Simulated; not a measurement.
Single-point calculation of MoTe2

The run: single-point calculation of MoTe2 (slab, 6 atoms in the cell). Method and program: DFT, PBE0, plane waves, PAW.

The run did not end well. The geometry comes from this level: r2scan-rvv10.

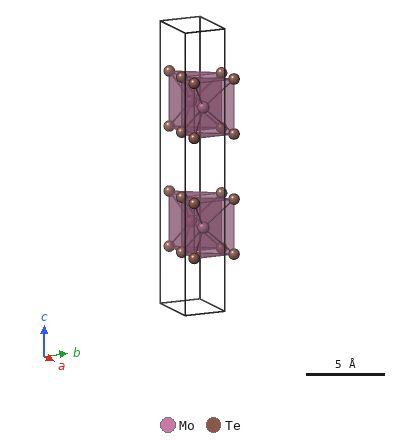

*The input geometry (polyhedral view of the 2 × 1 repeat of the cell, with the vacuum cut short, seen slightly off an axis; polyhedra are completed across the faces of the cell). An atom can appear more than once, as a periodic image.*

Input:
```yaml
crystal:
  lattice:
    - [3.5382823658, 0.0, 0.0]
    - [-1.7691411829, 3.0642424145, 0.0]
    - [0.0, 0.0, 45.5343651168]
  atoms:
    - { symbol: Mo, position: [0.3333333333, 0.6666666667, 0.2213488981] }
    - { symbol: Te, position: [0.6666666667, 0.3333333333, 0.260797861] }
    - { symbol: Te, position: [0.6666666667, 0.3333333333, 0.1819422956] }
    - { symbol: Mo, position: [0.3333333333, 0.6666666667, 0.3935712821] }
    - { symbol: Te, position: [0.6666666667, 0.3333333333, 0.4329778846] }
    - { symbol: Te, position: [0.6666666667, 0.3333333333, 0.3541223192] }
  periodic: [true, true, false]
kpoints:
  mp_grid: { grid: [6, 6, 1] }
  band_path:
    path: [[0.0, 0.0, 0.0], [0.5, 0.0, 0.0], [0.3333333333, 0.3333333333, 0.0]]
    npoints: 1
hamiltonian:
  xc: pbe0
scf:
  occupations: { method: fixed }
  n_extra_bands: 5
output:
  forces: true
  stress: true
  eigenvalues: true
```

Machine: 4 threads of Arm Neoverse V2, 24 GiB of memory available, shared host.

Launch command:
```bash
dft run input.yaml --threads 4 --pin off --max-ram 5529MiB --backend cpu --events-out ev --progress --plain --runs-dir out
```

What the program printed:
```
Warning: crystal.periodic: the lattice vector that does not repeat stood 0.000° off the slab's normal, 45.534 Å along it as the deck builds it. The run solves the slab on a vector along the normal, 46.661 Å long, with every atom where it was (on the deck's vector they left 34.10 Å outside them, and the widest stretch free of ions among them is 4.25 Å). A fractional position that the run reports is one of the run's cell, which starts as this one, and not of the deck's: it goes into a deck with that cell's vectors. The slab on that cell runs as it stands in a deck that lists each atom with its symbol and moment, types crystal.periodic and leaves out crystal.checkpoint, crystal.saddle_side, crystal.structure_sha256, crystal.space_group, crystal.setting, crystal.reduce_to_primitive, crystal.supercell, crystal.defects and each atom's wyckoff. Where those keys changed the vectors of the plane, lay the indices of each lattice_plane and lattice_line anew on these rows. Along the normal they count this vector already. An outside_sphere can name other atoms there (type this run's as sites). In the order of the run's atom list the slab is: crystal.lattice: [[3.5382823658, 0.0, 0.0], [-1.7691411829, 3.0642424145, 0.0], [0.0, -0.0, 46.661492333673884]]; position: [0.3333333332999999, 0.6666666667, 0.21600212595457702]; position: [0.6666666667, 0.3333333333, 0.2544981832028658]; position: [0.6666666667, 0.3333333333, 0.17754740587369602]; position: [0.3333333332999999, 0.6666666667, 0.3840644086236296]; position: [0.6666666667, 0.3333333333, 0.4225191287045106]; position: [0.6666666667, 0.3333333333, 0.3455683513753409];
Warning: output.stress: scf.convergence.dr2_threshold = 1e-7 eV (the SCF's general default) is looser than the 6e-10 eV advised for a printed stress (1e-10 eV for each atom of the cell: 6). What an SCF threshold leaves in a stress goes as its square root, and in the free energy as the threshold itself, and one threshold admits the most on a small cell: of the crystals measured, under no hybrid functional and no lock of the moments, on runs that ended without the residual-converged pass, on stresses that held no estimate of that error, the worst erred by over 100 MPa in a component at 1e-7 eV an atom and by under 5 at 1e-10. Set scf.convergence.dr2_threshold to 6e-10 eV or tighter. The threshold is an SCF's pass mark: one that does not reach it within its budget of iterations ends unconverged, or closes short of it on a stop that the run arms, and scf.convergence.dr2_threshold's page says what that costs each kind of run
Warning: output.stress: scf.exx.energy_threshold = 1e-6 eV is looser than the 6e-8 eV advised for a stress under a hybrid functional (1e-8 eV for each atom of the cell: 6). Every SCF of the exchange loop can meet its threshold on dr2 while the loop round them stops early: no threshold on dr2 bounds what that leaves in the stress. Set scf.exx.energy_threshold to 6e-8 eV or tighter. The threshold is the loop's pass mark: a loop that does not reach it within its budget of cycles ends unconverged, and scf.exx.energy_threshold's page has the law
crystal.periodic: the lattice vector that does not repeat stood 0.000° off the slab's normal, 45.534 Å along it as the deck builds it. The run solves the slab on a vector along the normal, 46.661 Å long, with every atom where it was (on the deck's vector they left 34.10 Å outside them, and the widest stretch free of ions among them is 4.25 Å). A fractional position that the run reports is one of the run's cell, which starts as this one, and not of the deck's: it goes into a deck with that cell's vectors. The slab on that cell runs as it stands in a deck that lists each atom with its symbol and moment, types crystal.periodic and leaves out crystal.checkpoint, crystal.saddle_side, crystal.structure_sha256, crystal.space_group, crystal.setting, crystal.reduce_to_primitive, crystal.supercell, crystal.defects and each atom's wyckoff. Where those keys changed the vectors of the plane, lay the indices of each lattice_plane and lattice_line anew on these rows. Along the normal they count this vector already. An outside_sphere can name other atoms there (type this run's as sites). In the order of the run's atom list the slab is: crystal.lattice: [[3.5382823658, 0.0, 0.0], [-1.7691411829, 3.0642424145, 0.0], [0.0, -0.0, 46.661492333673884]]; position: [0.3333333332999999, 0.6666666667, 0.21600212595457702]; position: [0.6666666667, 0.3333333333, 0.2544981832028658]; position: [0.6666666667, 0.3333333333, 0.17754740587369602]; position: [0.3333333332999999, 0.6666666667, 0.3840644086236296]; position: [0.6666666667, 0.3333333333, 0.4225191287045106]; position: [0.6666666667, 0.3333333333, 0.3455683513753409];
scf.n_extra_bands = 5 over 46 filled bands (N_el = 92.0): the run solves 51 bands
Engine: dft, aarch64-unknown-linux-gnu
Pseudopotentials: kind: paw
Pseudopotential: Mo, paw, valence charge 14, recommended cutoff 420 eV (normal), Mo.paw
Pseudopotential: Te, paw, valence charge 16, recommended cutoff 420 eV (normal), Te.paw
Functional definition: PBE0
  parameter a = 0.25
  parameter kappa = 0.804
  parameter beta = 0.06672455060314922
  exchange = (1 - a)*pbe_x(kappa = kappa, mu = beta*pi^2/3) + a*exact_x
  correlation = pbe_c(beta = beta)
davidson cushion auto → on  (no smearing: the cushion is to keep the highest requested band from converging to the state above it; pin scf.eigensolver.cushion to override)
Crystal: 6 atoms, lattice volume = 505.911 Å³
Basis set: ecut = 420 eV, 9773 PW (Γ), exchange–correlation on 48×48×640 points (8 copies of the dense FFT grid, shifted against one another)
Bands: 51, of which v1, the nominal top of the filled ones, is band 46 counted from 1 (45 counted from 0)
Symmetry: 12 space group operations
Space group: P-6m2 (ITA 187), of the structure as read, at distance tolerance 8.0e-5 Å
k-points: 7 of 36 (time reversal used)
Non-local potential: Mo, projectors of the file, l = 0: 3, l = 1: 2, l = 2: 2, l = 3: 1
Non-local potential: Te, projectors of the file, l = 0: 2, l = 1: 2, l = 2: 2, l = 3: 2
PAW form: soft (Blöchl's): semilocal exchange-correlation on the pseudo side does not see the compensation charge
PAW frozen core: Mo, regenerated for the run's functional, and the local potential with it (the file was generated under x = pbe(κ = 0.804, μ = 0.2195149727645171), c = pbe(β = 0.06672455060314922))
PAW frozen core: Te, regenerated for the run's functional, and the local potential with it (the file was generated under x = pbe(κ = 0.804, μ = 0.2195149727645171), c = pbe(β = 0.06672455060314922))
PAW one-centre angular grid: Mo, 590 points (default); XC on 64 Gauss nodes
PAW one-centre angular grid: Te, 590 points (default); XC on 64 Gauss nodes
Initial density: superposition of atomic densities (neutral atoms: chi_scale 0, normalization atom), corrected by the library's trained network
Initial wavefunctions: pseudopotential atomic-orbital guess
Functional: x = pbe(κ = 0.804, μ = 0.2195149727645171), c = pbe(β = 0.06672455060314922), warm-up for x = 0.75 pbe(κ = 0.804, μ = 0.2195149727645171) + 0.25 exact, c = pbe(β = 0.06672455060314922)
SCF iter   1: F=—  HF=-37833.415741 eV  |F-HF|=—  |Δ(HF+E_count)|=         —  Δρ=2.67e-3  dr2=6.76e-2  ethr=1.77e-3  ⟨swp⟩=6.1  Hψ=1514  notcnv=0
preconditioner: auto → none  [insulator: Δε(μ)=1.088 eV  Ē_g=6.205 eV  n_scr=36 (ndim 8)  ℏωp=9.9 eV  f_vac=0.675]
SCF iter   2: F=—  HF=-37833.544585 eV  |F-HF|=—  |Δ(HF+E_count)|=   1.29e-1  Δρ=3.85e-3  dr2=1.51e0  ethr=7.35e-5  ⟨swp⟩=5.3  Hψ=1119  notcnv=0
SCF iter   3: F=—  HF=-37833.428818 eV  |F-HF|=—  |Δ(HF+E_count)|=   1.16e-1  Δρ=1.25e-3  dr2=2.28e-2  ethr=7.35e-5  ⟨swp⟩=4.3  Hψ=948  notcnv=0
iter 4 solved again at ethr=2.11e-6 eV; its pass at ethr=2.48e-5 eV (dr2=1.94e-3 eV) is discarded
SCF iter   4: F=—  HF=-37833.430926 eV  |F-HF|=—  |Δ(HF+E_count)|=   2.11e-3  Δρ=4.14e-4  dr2=2.03e-3  ethr=2.11e-6  ⟨swp⟩=3.3  Hψ=1637  notcnv=0
SCF iter   5: F=—  HF=-37833.431346 eV  |F-HF|=—  |Δ(HF+E_count)|=   4.20e-4  Δρ=4.76e-4  dr2=3.90e-3  ethr=2.11e-6  ⟨swp⟩=4.0  Hψ=913  notcnv=0
SCF iter   6: F=—  HF=-37833.430983 eV  |F-HF|=—  |Δ(HF+E_count)|=   3.62e-4  Δρ=1.48e-4  dr2=2.46e-4  ethr=2.11e-6  ⟨swp⟩=3.0  Hψ=810  notcnv=0
SCF iter   7: F=-37833.430989 eV  HF=-37833.430990 eV  |F-HF|=7.58e-7  |Δ(HF+E_count)|=   6.80e-6  Δρ=2.73e-5  dr2=4.05e-6  ethr=2.67e-7  ⟨swp⟩=3.9  Hψ=859  notcnv=0
SCF 1 stopped early in 7 iterations: F = -37833.430989 eV  dr2 = 4.05e-6
  greatest PAW one-centre occupation: 0.998 electrons in one spin orbital (limit 2), on the Mo atom at site 3 (counted from 0), in its partial waves of l = 0
Initial density: handed on by an earlier stage of this run
Initial wavefunctions: those handed on with the density
Functional: x = 0.75 pbe(κ = 0.804, μ = 0.2195149727645171) + 0.25 exact, c = pbe(β = 0.06672455060314922)
Frozen-core exchange: fock
SCF iter   1: F=—  HF=-37850.932355 eV  |F-HF|=—  |Δ(HF+E_count)|=         —  Δρ=5.20e-3  dr2=2.89e-1  ethr=4.40e-8  ⟨swp⟩=10.4  Hψ=2274  notcnv=0
preconditioner: auto → none  [insulator: Δε(μ)=2.161 eV  Ē_g=8.069 eV  n_scr=36 (ndim 8)  ℏωp=9.9 eV  f_vac=0.674]
SCF iter   2: F=—  HF=-37851.019577 eV  |F-HF|=—  |Δ(HF+E_count)|=   8.72e-2  Δρ=6.81e-3  dr2=9.40e-1  ethr=4.40e-8  ⟨swp⟩=8.1  Hψ=2129  notcnv=0  recentre
SCF iter   3: F=—  HF=-37850.888411 eV  |F-HF|=—  |Δ(HF+E_count)|=   1.31e-1  Δρ=2.42e-3  dr2=5.44e-2  ethr=4.40e-8  ⟨swp⟩=7.9  Hψ=2082  notcnv=0  defer=1
SCF iter   4: F=—  HF=-37850.906054 eV  |F-HF|=—  |Δ(HF+E_count)|=   1.76e-2  Δρ=1.31e-3  dr2=1.71e-2  ethr=4.40e-8  ⟨swp⟩=6.0  Hψ=1690  notcnv=0
SCF iter   5: F=—  HF=-37850.903028 eV  |F-HF|=—  |Δ(HF+E_count)|=   3.03e-3  Δρ=3.43e-4  dr2=9.70e-4  ethr=4.40e-8  ⟨swp⟩=5.9  Hψ=1544  notcnv=0
SCF iter   6: F=—  HF=-37850.906213 eV  |F-HF|=—  |Δ(HF+E_count)|=   3.18e-3  Δρ=4.34e-4  dr2=3.02e-3  ethr=4.40e-8  ⟨swp⟩=5.0  Hψ=1340  notcnv=0
SCF iter   7: F=—  HF=-37850.905731 eV  |F-HF|=—  |Δ(HF+E_count)|=   4.82e-4  Δρ=2.47e-5  dr2=2.06e-5  ethr=4.40e-8  ⟨swp⟩=5.0  Hψ=1162  notcnv=0
SCF iter   8: F=—  HF=-37850.905847 eV  |F-HF|=—  |Δ(HF+E_count)|=   1.16e-4  Δρ=3.75e-5  dr2=1.54e-5  ethr=2.28e-9  ⟨swp⟩=4.9  Hψ=1204  notcnv=0
SCF iter   9: F=-37850.905844 eV  HF=-37850.905844 eV  |F-HF|=1.88e-8  |Δ(HF+E_count)|=   2.95e-6  Δρ=3.01e-6  dr2=9.63e-7  ethr=2.28e-9  ⟨swp⟩=3.9  Hψ=981  notcnv=0
SCF 2 stopped early in 9 iterations: F = -37850.905844 eV  dr2 = 9.63e-7
  Residual-converged pass: ⟨swp⟩=5.0  Hψ=1224  notcnv=0  max |occ|·‖R‖ = 6.3e-6 eV (tolerance 6.7e-6 eV)  dr2=9.64e-7  dr2_onsite=3.98e-9  max |Δocc| = 0.0e0
hybrid outer 1: dexx = +3.686e-2 eV, tail = 2.74e-4 eV
Frozen-core exchange: fock
SCF iter   1: F=—  HF=-37850.906065 eV  |F-HF|=—  |Δ(HF+E_count)|=         —  Δρ=3.04e-5  dr2=8.11e-6  ethr=1.49e-6  ⟨swp⟩=2.6  Hψ=795  notcnv=0
preconditioner: auto → none  [insulator: Δε(μ)=2.150 eV  Ē_g=7.981 eV  n_scr=36 (ndim 8)  ℏωp=9.9 eV  f_vac=0.674]
SCF iter   2: F=—  HF=-37850.906066 eV  |F-HF|=—  |Δ(HF+E_count)|=   2.76e-7  Δρ=1.36e-5  dr2=1.53e-6  ethr=7.67e-9  ⟨swp⟩=4.0  Hψ=1191  notcnv=0
SCF iter   3: F=—  HF=-37850.906069 eV  |F-HF|=—  |Δ(HF+E_count)|=   3.73e-6  Δρ=6.41e-6  dr2=3.39e-7  ethr=6.61e-10  ⟨swp⟩=4.4  Hψ=1097  notcnv=0  defer=1
SCF iter   4: F=—  HF=-37850.906070 eV  |F-HF|=—  |Δ(HF+E_count)|=   3.14e-7  Δρ=2.28e-6  dr2=3.96e-8  ethr=2.93e-10  ⟨swp⟩=4.1  Hψ=899  notcnv=0  defer=1
SCF iter   5: F=—  HF=-37850.906070 eV  |F-HF|=—  |Δ(HF+E_count)|=   6.34e-8  Δρ=1.16e-6  dr2=9.77e-9  ethr=3.23e-11  ⟨swp⟩=4.7  Hψ=991  notcnv=0  defer=1
SCF iter   6: F=—  HF=-37850.906070 eV  |F-HF|=—  |Δ(HF+E_count)|=   1.08e-9  Δρ=3.41e-7  dr2=2.32e-9  ethr=8.86e-12  ⟨swp⟩=3.1  Hψ=836  notcnv=0
SCF iter   7: F=—  HF=-37850.906070 eV  |F-HF|=—  |Δ(HF+E_count)|=   1.18e-8  Δρ=4.69e-7  dr2=1.10e-8  ethr=2.41e-12 (applied; sched 1.00e-12)  ⟨swp⟩=5.9  Hψ=1041  notcnv=0
SCF iter   8: F=—  HF=-37850.906070 eV  |F-HF|=—  |Δ(HF+E_count)|=   2.03e-8  Δρ=1.29e-6  dr2=1.90e-7  ethr=2.84e-12 (applied; sched 1.00e-12)  ⟨swp⟩=4.9  Hψ=1255  notcnv=0  recentre
SCF iter   9: F=-37850.906070 eV  HF=-37850.906070 eV  |F-HF|=3.20e-10  |Δ(HF+E_count)|=   2.14e-8  Δρ=3.95e-8  dr2=4.66e-10  ethr=2.78e-12 (applied; sched 1.00e-12)  ⟨swp⟩=4.7  Hψ=1228  notcnv=0
SCF 3 converged in 9 iterations: F = -37850.906070 eV  dr2 = 4.66e-10
  Residual-converged pass: ⟨swp⟩=4.0  Hψ=852  notcnv=0  max |occ|·‖R‖ = 7.2e-7 eV (tolerance 7.7e-7 eV)  dr2=4.66e-10  dr2_onsite=4.73e-13  max |Δocc| = 0.0e0
  greatest PAW one-centre occupation: 0.998 electrons in one spin orbital (limit 2), on the Mo atom at site 0 (counted from 0), in its partial waves of l = 0
```

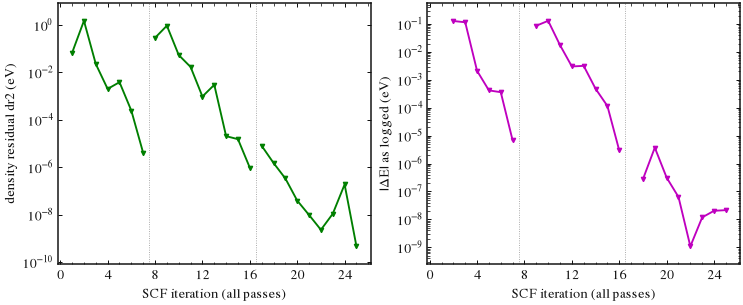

*Convergence of the self-consistent field: density residual dr2 and size of the energy change against the SCF iteration. The run starts with a semilocal functional; after that each stretch between dotted lines is one SCF of the hybrid functional between two exact rebuilds of the exchange operator by the outer loop. Early passes are stopped at a loose threshold.*

The passes take 7, 9 and 9 iterations.

```
hybrid outer 2: dexx = +7.176e-6 eV, tail = 6.99e-8 eV, Δε = 1.69e-3 eV (about 5.42e-5 eV left of the loop's levels), ΔF = 1.32e-3 eV/Å (tail 5.33e-4)
NSCF: frozen V_eff on 3 k-points
```

What the run reported:

| quantity | value |
| --- | --- |
| outcome | stopped at the time limit |
| wall time | 9.6 min (CPU time 37 min) |
| peak memory | 3.8 GiB |

What went wrong:

The run was cut off by its time limit, so the output is incomplete. Notes on the run: the exchange loop's threshold is looser than advised for the stress; the SCF threshold is looser than advised for the printed stress.
